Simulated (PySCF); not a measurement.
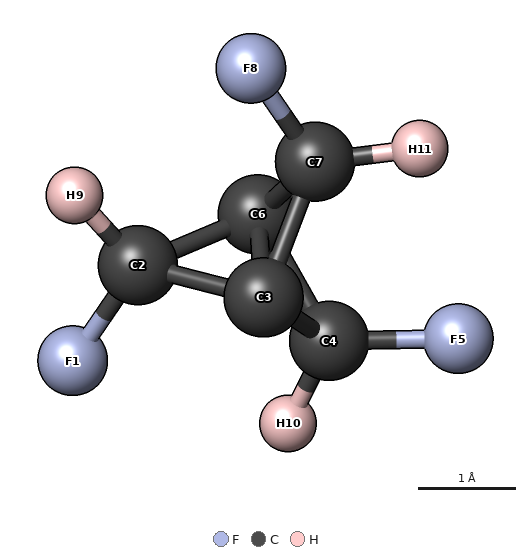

Figure 1. The structure as given in the input (ball-and-stick view, seen at a tilt; atoms are numbered from 1 in the order of the input). Bond lengths as drawn: C–C 1.51 to 1.60 Å, C–F 1.34 Å and C–H 1.09 Å.

# C$_{5}$H$_{3}$F$_{3}$: core-level calculation

C$_{5}$H$_{3}$F$_{3}$, computed with delta-SCF UKS SCAN, def2-TZVP on the ionised atom, pcseg-1 elsewhere, spin-free X2C (PySCF 2.14.0).

Figures and captions count atoms from 1; the log counts them from 0 in places.

### Input
```
{"job": {"kind": "xps", "basis": "def2-TZVP"}, "charge": 0, "multiplicity": 1}
F     -1.831959    -0.406448     1.344405
C     -0.540310    -0.547974     1.016245
C     -0.180577    -0.645219    -0.444028
C     -0.693889     0.730740    -0.780195
F     -0.206988     1.342060    -1.868360
C      0.184887     0.640698     0.440638
C      1.241074    -0.189621    -0.241291
F      2.045505    -0.942994     0.519898
H      0.005254    -1.183919     1.717060
H     -1.756966     0.927747    -0.625057
H      1.759981     0.251281    -1.095280
```

The first line tells a small driver script what to run in PySCF; the rest is the geometry in Å.

Command:
```bash
OMP_NUM_THREADS=1 python <driver script> task.json out
```

### What the program printed
```
ground state, core basis on atom 0 (F), 144 functions
  cycle   1  E = -491.76997859  |g| = 6.94e-01
  cycle   2  E = -491.62867428  |g| = 1.19e+00
  cycle   3  E = -491.83937595  |g| = 1.12e-01
  cycle   4  E = -491.84162695  |g| = 4.71e-02
  cycle   5  E = -491.84216988  |g| = 5.43e-03
  cycle   6  E = -491.84217472  |g| = 2.62e-03
  cycle   7  E = -491.84217497  |g| = 4.34e-04
  E(ground) = -491.84417809 Eh
hole in F 1s of atom 0
  cycle   1  E = -465.45513502  |g| = 2.46e+00
  cycle   2  E = -464.97657171  |g| = 2.08e+00
  cycle   3  E = -466.06391739  |g| = 7.12e-01
  cycle   4  E = -466.25222127  |g| = 3.75e-01
  cycle   5  E = -466.31269922  |g| = 7.99e-02
  cycle   6  E = -466.31406477  |g| = 4.93e-02
  cycle   7  E = -466.31487867  |g| = 4.29e-03
  cycle   8  E = -466.31487830  |g| = 4.46e-03
  cycle   9  E = -466.31488691  |g| = 1.71e-03
  cycle  10  E = -466.31488870  |g| = 5.13e-04
  cycle  11  E = -466.31488756  |g| = 1.51e-04
  E(ion) = -466.32304890 Eh   <S^2> = 0.7562   hole on atom = 1.000   binding energy = 694.465 eV
ground state, core basis on atom 1 (C), 144 functions
  cycle   1  E = -491.80902158  |g| = 8.88e-02
  cycle   2  E = -491.80660783  |g| = 1.51e-01
  cycle   3  E = -491.81019084  |g| = 8.02e-03
  cycle   4  E = -491.81020175  |g| = 3.18e-03
  cycle   5  E = -491.81020471  |g| = 9.24e-04
  cycle   6  E = -491.81020421  |g| = 5.31e-04
  cycle   7  E = -491.81020292  |g| = 1.72e-04
  E(ground) = -491.81077550 Eh
hole in C 1s of atom 1
  cycle   1  E = -480.43439962  |g| = 1.48e+00
  cycle   2  E = -477.24063307  |g| = 2.93e+00
  cycle   3  E = -480.71112809  |g| = 8.28e-01
  cycle   4  E = -480.91113668  |g| = 4.53e-01
  cycle   5  E = -480.97053009  |g| = 1.36e-01
  cycle   6  E = -480.97686789  |g| = 4.20e-02
  cycle   7  E = -480.97753668  |g| = 1.31e-02
  cycle   8  E = -480.97760425  |g| = 5.71e-03
  cycle   9  E = -480.97762261  |g| = 2.60e-03
  cycle  10  E = -480.97762652  |g| = 1.72e-03
  cycle  11  E = -480.97762611  |g| = 1.31e-03
  cycle  12  E = -480.97762772  |g| = 4.50e-04
  E(ion) = -480.97773570 Eh   <S^2> = 0.7710   hole on atom = 1.000   binding energy = 294.782 eV
ground state, core basis on atom 2 (C), 144 functions
  cycle   1  E = -491.80857672  |g| = 2.27e-02
  cycle   2  E = -491.80839365  |g| = 3.50e-02
  cycle   3  E = -491.80867477  |g| = 1.13e-02
  cycle   4  E = -491.80870500  |g| = 3.61e-03
  cycle   5  E = -491.80870606  |g| = 8.33e-04
  cycle   6  E = -491.80870682  |g| = 4.47e-04
  E(ground) = -491.81030870 Eh
hole in C 1s of atom 2
  cycle   1  E = -480.50055330  |g| = 1.49e+00
  cycle   2  E = -478.78074393  |g| = 2.32e+00
  cycle   3  E = -480.83895534  |g| = 7.01e-01
  cycle   4  E = -480.99933090  |g| = 3.35e-01
  cycle   5  E = -481.05167825  |g| = 1.02e-01
  cycle   6  E = -481.05575897  |g| = 5.29e-02
  cycle   7  E = -481.05678954  |g| = 1.05e-02
  cycle   8  E = -481.05685051  |g| = 4.50e-03
  cycle   9  E = -481.05687083  |g| = 1.97e-03
  cycle  10  E = -481.05687527  |g| = 8.31e-04
  cycle  11  E = -481.05687689  |g| = 7.50e-04
  cycle  12  E = -481.05687725  |g| = 2.41e-04
  E(ion) = -481.05790669 Eh   <S^2> = 0.7825   hole on atom = 1.000   binding energy = 292.588 eV
```

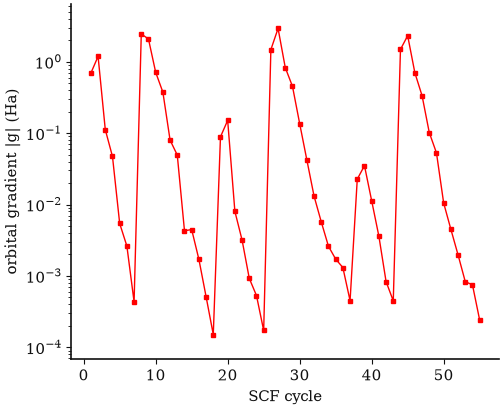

Figure 2. Convergence of the self-consistent field: orbital gradient |g| against the SCF cycle. All cycles printed in the log are drawn one after another.

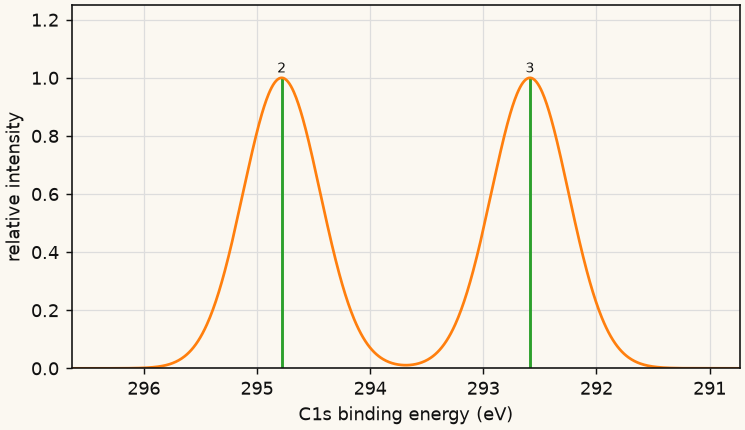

Figure 3. C1s binding energies by ΔSCF of the atoms computed, labelled by atom number, with a Gaussian envelope of 0.8 eV full width. They run from 292.59 eV (atom 3) to 294.78 eV (atom 2).

### Results in brief

| quantity | value |
| --- | --- |
| outcome | converged |
| hardware | 1 CPU thread, shared host |
| wall time | 23 s |
| peak memory | 0.47 GiB |

Hardware used: one thread of Arm Neoverse V1. The machine was shared with other jobs.
